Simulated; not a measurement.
# C2H5AlO (SMILES C=[CH][AlH][OH]): what the fields show

```
atom    x (Å)    y (Å)    z (Å)
   C  -1.4809   0.6060   0.9813
   C  -1.5389   0.0887   2.2222
  Al   0.2158   0.9826   0.1203
   O   1.5957   0.6058   1.0564
   H  -2.4417   0.8033   0.4834
   H  -2.4876  -0.1324   2.7293
   H  -0.6315  -0.1399   2.7944
   H   0.3754   1.5917  -1.3335
   H   2.5121   0.7253   0.7933
```

Geometry: B3LYP-D3(BJ)/def2-SVP.

Computed with isolated molecule in a Gaussian basis; Kohn-Sham density functional theory, functional PBE0.

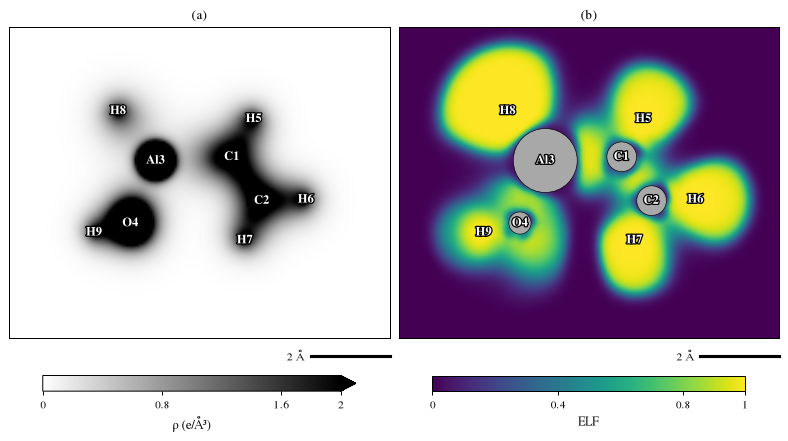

Figure 1. (a) total electron density; (b) ELF on the molecular plane. Grey discs cover the atomic cores in the ELF map.

Interpret the plot.

Answer.
- Atoms in the plane: C, Al, O and H.
- C–C (1.35 Å): the density is about 2.3 e/Å³ at the midpoint; the ELF peaks at about 0.95 between the atoms (a covalent bond).
- Al–O (1.71 Å): ρ is about 0.88 e/Å³ halfway; the ELF peaks at about 0.85 in the valence shell of O, 0.6 Å from its nucleus, and is about 0.50 at the midpoint.
- C–Al (1.94 Å): ρ at the midpoint is about 0.75 e/Å³; the ELF peaks at about 0.95 between the atoms; a shared but strongly polarised pair.
- O–H (0.96 Å): ρ is about 3.7 e/Å³ halfway; the ELF climbs to about 1 towards the hydrogen, as it does in any bond to H (an ordinary covalent bond to hydrogen).
- C–H (1.10 Å): ρ at the midpoint is about 2 e/Å³; the ELF climbs to about 1 towards the hydrogen: an ordinary covalent bond to hydrogen.
- The ELF also peaks beside O4, away from the bonds: lone-pair regions.

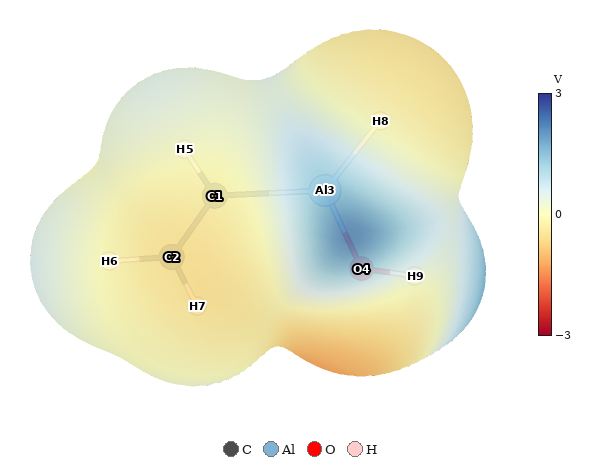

Figure 2. The electrostatic potential painted on the density surface at 0.001 e/bohr³, seen at a tilt; the colour scale runs from red (negative) to blue (positive).

Which sites attract a positive test charge, and which a negative one?

Answer. A positive charge is drawn to the negative regions and a negative charge to the positive ones. The most negative region (about −1.2 V) lies over O4, the most positive (about +2.1 V) over Al3. O4 is a likely acceptor of a hydrogen bond.

What dipole moment does the calculation give?

Answer. Its dipole moment is 0.42 D.

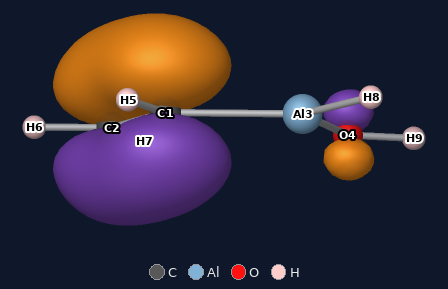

Figure 3. One frontier orbital at ±0.15 Å⁻³ᐟ² (orange and purple are the two phases), seen from one side.

Which orbital is it: HOMO or LUMO?

Answer. The HOMO, at −7.93 eV. By Hirshfeld shares it lies mainly on C1 (about 40 %) and C2 (about 40 %); it changes sign across the molecular plane (π type); π-bonding across C1–C2.

The run behind this (9 atoms in its input) took 4.2 s on 2 threads of Arm Neoverse V2. Command: `dft run input.yaml --threads 2 --pin off --max-ram 4350MiB --events-out events.jsonl --progress --plain --runs-dir runs`. The host was shared with other jobs. The program was a development build.
